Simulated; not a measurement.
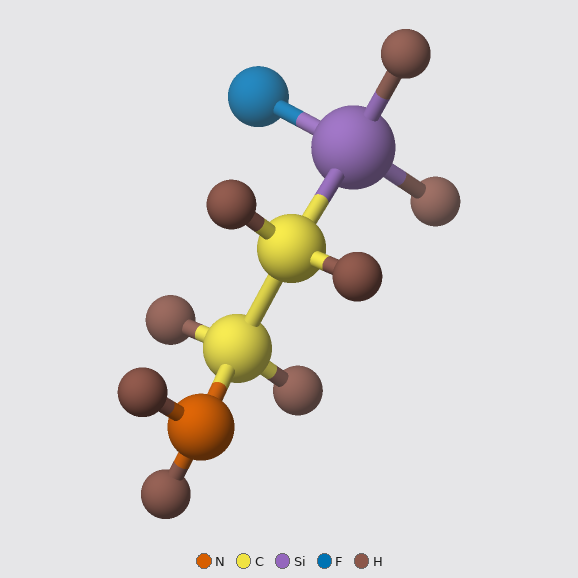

The structure as it stands in the input.

Input:

```yaml
crystal:
  periodic: [false, false, false]
  atoms:
    - {symbol: N, position_ang: [-0.392935, 1.653258, 1.376537]}
    - {symbol: C, position_ang: [-0.507825, 0.803946, 0.200163]}
    - {symbol: C, position_ang: [0.447970, -0.375274, 0.298816]}
    - {symbol: Si, position_ang: [0.290391, -1.623243, -1.069206]}
    - {symbol: F, position_ang: [0.633818, -0.932024, -2.477628]}
    - {symbol: H, position_ang: [0.539589, 2.045731, 1.434442]}
    - {symbol: H, position_ang: [-1.036801, 2.432846, 1.318515]}
    - {symbol: H, position_ang: [-1.538052, 0.434658, 0.158192]}
    - {symbol: H, position_ang: [-0.328110, 1.335081, -0.747189]}
    - {symbol: H, position_ang: [1.486318, -0.021144, 0.323413]}
    - {symbol: H, position_ang: [0.281523, -0.898139, 1.249224]}
    - {symbol: H, position_ang: [-1.098102, -2.143197, -1.168173]}
    - {symbol: H, position_ang: [1.242416, -2.747201, -0.882404]}
basis:
  gaussian: {orbitals: def2-SVP}
hamiltonian: {xc: {name: PBE}}
md: {timestep: 1 fs, n_steps: 20, ensemble: nve, temperature: 1500, initial_velocities: maxwell_boltzmann, seed: 370}
```

Command:

```sh
dft run in.yaml --threads 4 --pin off --events-out ev --progress --plain --max-ram 10444MiB
```

Result (its end):

```
mean field -14270.06973696 eV, -524.4153902327 hartree, gradient 3.1e-5 eV, S^2 0.000000; 1 other end points of the search recorded, 0 dependent functions left out
the calculation of the forces begins
reference -14270.06977560 eV, -524.4153916525 hartree; 25, 25 occupied and 89, 89 virtual orbitals, 1296 factors
md step    20: t =    20.00 fs  T =   690.0 K  F+E_penalty+E_count = -14270.06973696 eV  E_kin = 0.981044 eV  conserved = -14269.08869280 eV  (30 SCF iters)
Total energy: -14270.06977560 eV, -524.4153916525 hartree
Atom 0 at    -0.353619     1.849294     1.518865 Å, force     0.434662    -2.954396    -0.771298 eV/Å
Atom 1 at    -0.576859     0.798712     0.292716 Å, force    -2.275182     1.584229     4.566598 eV/Å
Atom 2 at     0.341717    -0.391024     0.354477 Å, force    -4.028810    -0.312639    -2.794224 eV/Å
Atom 3 at     0.294097    -1.658771    -1.113294 Å, force     0.452005     0.325979    -0.903443 eV/Å
Atom 4 at     0.708761    -1.018787    -2.639180 Å, force    -0.774936    -0.271199     1.451648 eV/Å
Atom 5 at     0.568942     2.283943     1.493027 Å, force     0.597894    -0.097088    -0.353438 eV/Å
Atom 6 at    -0.969109     2.615813     1.356683 Å, force    -1.121582     1.040506    -0.354777 eV/Å
Atom 7 at    -1.749875     0.593085     0.515247 Å, force     2.387778    -0.149144    -0.903764 eV/Å
Atom 8 at    -0.491159     1.399177    -0.571448 Å, force     0.153006     0.519552    -2.024935 eV/Å
Atom 9 at     1.322119    -0.160495     0.279668 Å, force     4.127001     1.452850    -0.217087 eV/Å
Atom 10 at     0.260374    -0.999593     1.202263 Å, force    -0.510571    -1.228706     2.100795 eV/Å
Atom 11 at    -0.833394    -2.672899    -1.272102 Å, force    -0.065618     0.633512    -0.012626 eV/Å
Atom 12 at     1.467463    -2.469282    -0.787918 Å, force     0.624352    -0.543457     0.216551 eV/Å
Dipole moment:    -0.072915     0.168395     0.110923 e Å
```

The run converged.

Timing: the run behind this (13 atoms in its input) took 22 s on 4 threads of Arm Neoverse V2. The host was shared, so the time is rough. The program was a development build.
